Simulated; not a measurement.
**Atomic calculation for Rf**

System: the neutral rutherfordium atom in the configuration [Rn] 5f14 6d2 7s2 (open shells shared over both j by 2j + 1).
Method: Dirac Kohn-Sham, PBE, spin-unpolarised, spherical densities, finite nucleus (the in-house radial solver).

**Log**
```
1s1/2   1   2.0000       -5774.08800573
2s1/2   1   2.0000       -1132.78914828
2p1/2   1   2.0000       -1099.37151800
2p3/2   1   4.0000        -835.08521681
3s1/2   1   2.0000        -296.70976432
3p1/2   1   2.0000        -280.85054200
3p3/2   1   4.0000        -218.04470269
3d3/2   1   4.0000        -193.16564942
3d5/2   1   6.0000        -181.49870094
4s1/2   1   2.0000         -80.82562711
4p1/2   1   2.0000         -73.29796382
4p3/2   1   4.0000         -55.95162161
4d3/2   1   4.0000         -44.13421079
4d5/2   1   6.0000         -41.13266735
4f5/2   1   6.0000         -25.56559463
4f7/2   1   8.0000         -24.71275681
5s1/2   1   2.0000         -19.11886802
5p1/2   1   2.0000         -15.91847174
5p3/2   1   4.0000         -11.27214023
5d3/2   1   4.0000          -6.59870174
5d5/2   1   6.0000          -5.92004676
5f5/2   1   6.0000          -0.69132579
5f7/2   1   8.0000          -0.58174333
6s1/2   1   2.0000          -2.81277301
6p1/2   1   2.0000          -1.81649081
6p3/2   1   4.0000          -1.06730643
6d3/2   1   0.8000          -0.10029863
6d5/2   1   1.2000          -0.06817285
7s1/2   1   2.0000          -0.21493357
7p1/2   1   0.0000          -0.07419458
7p3/2   1   0.0000          -0.03712326
6f5/2   1   0.0000           0.00026481
6f7/2   1   0.0000           0.00026481
Etot -38712.98190543438
Ekin 51354.77838149925
Encl -103613.88735705792
Eh 14151.83080652991
Exc -605.7037364056284
err 5.183789467623499e-09
it 16
```

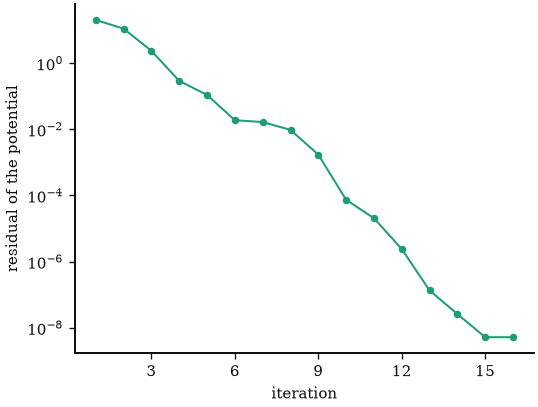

**Figure 1.** Convergence: residual of the potential against the iteration. The residual falls almost steadily, with no more than small rises or pauses. It goes from 20 to 5.2×10⁻⁹ in 16 steps.

**Orbitals**

| orbital | occupation | energy (eV) | ⟨r⟩ (bohr) | outer maximum (bohr) |
| --- | --- | --- | --- | --- |
| 1s | 2 | −157120.9 | 0.01125 | 0.00636 |
| 2s | 2 | −30824.8 | 0.04625 | 0.0398 |
| 2p1/2 | 2 | −29915.4 | 0.03662 | 0.0271 |
| 2p3/2 | 4 | −22723.8 | 0.04863 | 0.0378 |
| 3s | 2 | −8073.9 | 0.1214 | 0.113 |
| 3p1/2 | 2 | −7642.3 | 0.1130 | 0.104 |
| 3p3/2 | 4 | −5933.3 | 0.1344 | 0.125 |
| 3d3/2 | 4 | −5256.3 | 0.1151 | 0.0949 |
| 3d5/2 | 6 | −4938.8 | 0.1211 | 0.100 |
| 4s | 2 | −2199.4 | 0.2612 | 0.251 |
| 4p1/2 | 2 | −1994.5 | 0.2575 | 0.246 |
| 4p3/2 | 4 | −1522.5 | 0.2977 | 0.285 |
| 4d3/2 | 4 | −1201.0 | 0.2903 | 0.271 |
| 4d5/2 | 6 | −1119.3 | 0.3016 | 0.281 |
| 4f5/2 | 6 | −695.675 | 0.2826 | 0.233 |
| 4f7/2 | 8 | −672.468 | 0.2879 | 0.237 |
| 5s | 2 | −520.251 | 0.5261 | 0.507 |
| 5p1/2 | 2 | −433.164 | 0.5391 | 0.515 |
| 5p3/2 | 4 | −306.731 | 0.6223 | 0.591 |
| 5d3/2 | 4 | −179.560 | 0.6731 | 0.620 |
| 5d5/2 | 6 | −161.093 | 0.7007 | 0.643 |
| 6s | 2 | −76.539 | 1.145 | 1.05 |
| 6p1/2 | 2 | −49.429 | 1.261 | 1.13 |
| 6p3/2 | 4 | −29.043 | 1.541 | 1.34 |
| 5f5/2 | 6 | −18.812 | 0.9296 | 0.735 |
| 5f7/2 | 8 | −15.830 | 0.9601 | 0.751 |
| 7s | 2 | −5.849 | 3.288 | 2.77 |
| 6d3/2 | 0.8 | −2.729 | 2.658 | 1.87 |
| 7p1/2 | 0 | −2.019 | 4.482 | 3.56 |
| 6d5/2 | 1.2 | −1.855 | 2.993 | 2.03 |
| 7p3/2 | 0 | −1.010 | 5.862 | 4.57 |

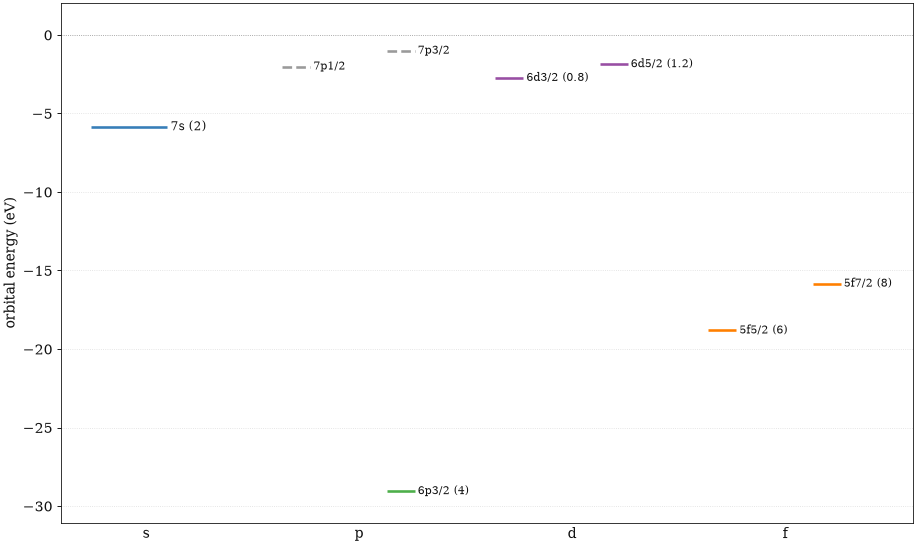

**Figure 2.** The outer levels are drawn by angular momentum (occupations in brackets, the lower j at the left of each column, empty levels dashed). The highest occupied level is 6d5/2 at −1.86 eV. From the top down the occupied levels run 6d5/2 (−1.86 eV), 6d3/2 (−2.73 eV), 7s (−5.85 eV), 5f7/2 (−15.8 eV), 5f5/2 (−18.8 eV), 6p3/2 (−29.0 eV). The lowest empty level drawn is 7p1/2 at −2.02 eV, below the highest occupied one, so this filling isn't the aufbau one. Spin-orbit splittings: 7p 1.01 eV, 6d 0.874 eV, 5f 2.98 eV. The order isn't aufbau: the empty 7p1/2 level lies under the highest occupied one.

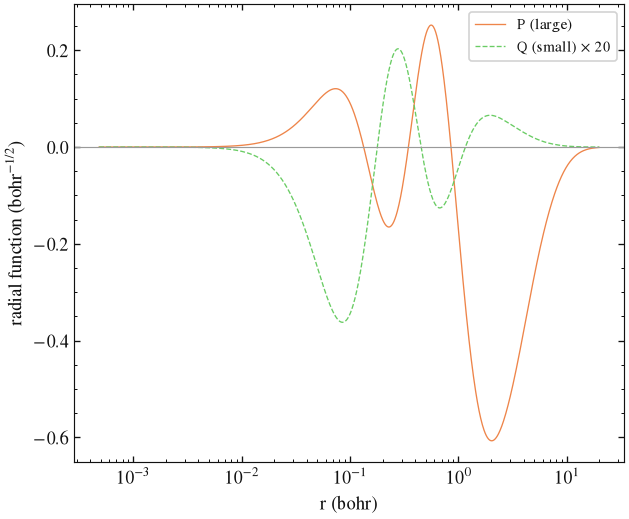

**Figure 3.** The large and small radial components of one occupied spinor. It is 6d5/2. The spinor has κ = −3: the large component has l = 2 and 3 radial nodes (r = 0.134, 0.346 and 0.855 bohr), the small one has l = 3. The small component carries 0.0071 % of the norm; ⟨r⟩ = 2.99 bohr and the eigenvalue is −1.86 eV. The nodes of P give n − l − 1 and its extent picks the shell; Q has as many nodes as P for κ < 0 and one more for κ > 0.

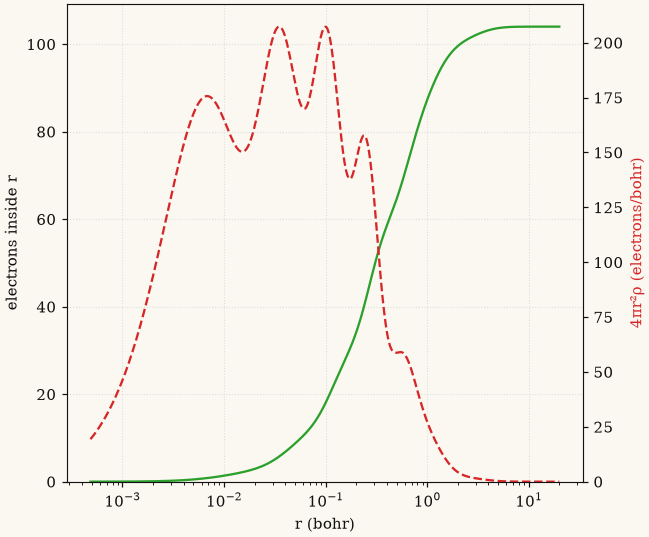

**Figure 4.** The number of electrons inside radius r (solid) and the radial density 4πr²ρ (dashed). The count levels off at 104 electrons. Half of them lie within 0.324 bohr, 90 % within 1.30 bohr and 99 % within 3.74 bohr. The radial density has minima at 0.0151, 0.0613, 0.173 and 0.487 bohr, where the count stands at 2.2, 10.7, 30.4 and 63.8; these part the shells that the density resolves.

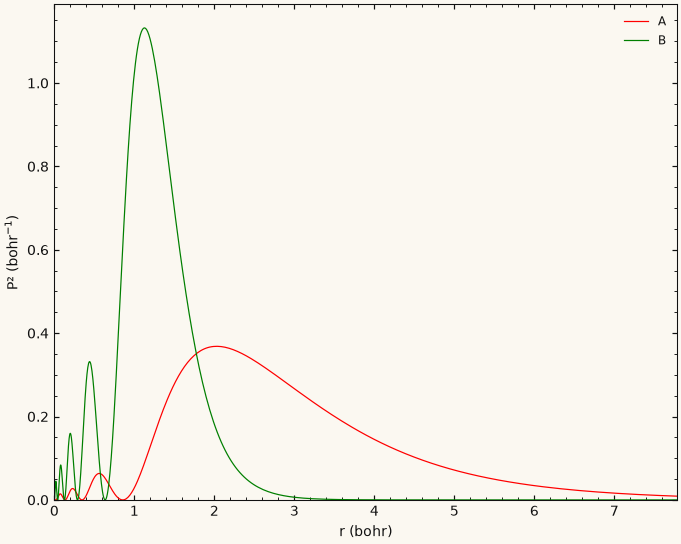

**Figure 5.** The radial probability densities P² (large components) of 6d5/2 and 6p1/2. A is 6d5/2; B is 6p1/2. 6p1/2: outer maximum at 1.13 bohr, ⟨r⟩ = 1.26 bohr, 4 nodes, eigenvalue −49.4 eV; 6d5/2: outer maximum at 2.03 bohr, ⟨r⟩ = 2.99 bohr, 3 nodes, eigenvalue −1.86 eV. The innermost lobes are too small to be seen at this scale.

**Input**
```
Z 104
configuration [Rn] 5f14 6d2 7s2 7p0 6f0
relativity Dirac
functional pbe,pbe
spin unpolarised
j_filling average
nucleus finite rms 5.9532 fm
c 137.035999084
```

Energies in input and log are in hartree, lengths in bohr (the nuclear radius in fm).

The run was one of a batch that the task file lists, launched with:
```bash
python <driver script> task.json out
```

**Summary**

```tsv
quantity	value
outcome	converged
total energy	−38712.9819 hartree
kinetic energy	51354.7784 hartree
electron–nucleus energy	−103613.8874 hartree
Hartree energy	14151.8308 hartree
exchange–correlation energy	−605.703736 hartree
radius at density 0.001 e/bohr³	4.99 bohr
SCF iterations	16
hardware	1 thread of Arm Neoverse V2, 95 GiB of memory available, shared host
```

Cost: the run behind this needed 0.24 s (wall time) on one thread of Arm Neoverse V2. The machine was shared with other jobs.
